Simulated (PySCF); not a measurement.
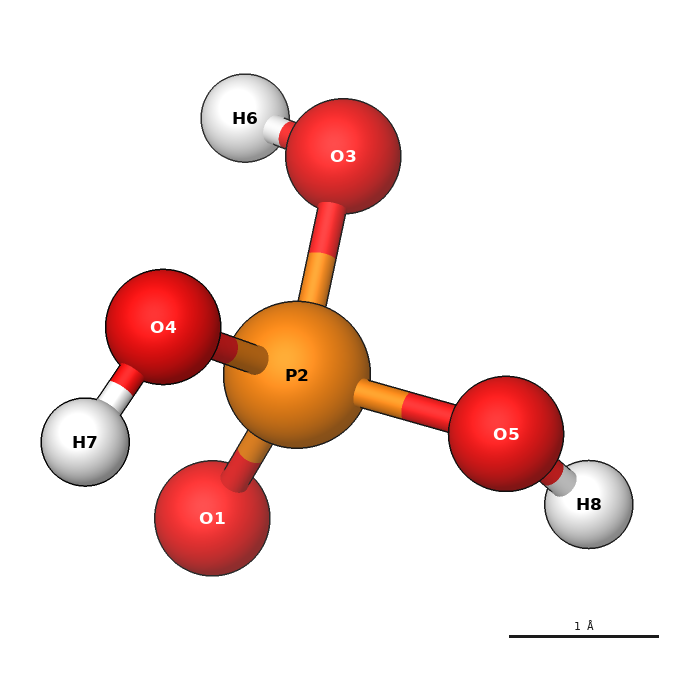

Numbered structure. The computed structure is the end point of a PBE0-D3(BJ)/def2-SVP optimisation. No frequency run is at hand to confirm it as a minimum.

List the bonds and their lengths.

```
 bond  length (Å)   order
O1–P2       1.475  double
P2–O3       1.604  single
P2–O4       1.604  single
P2–O5       1.604  single
O3–H6       0.966  single
O4–H7       0.966  single
O5–H8       0.966  single
```

The PBE0-D3(BJ)/def2-SVP geometry optimisation behind this (8 atoms in its input) took 52 s on one thread (processor not recorded).
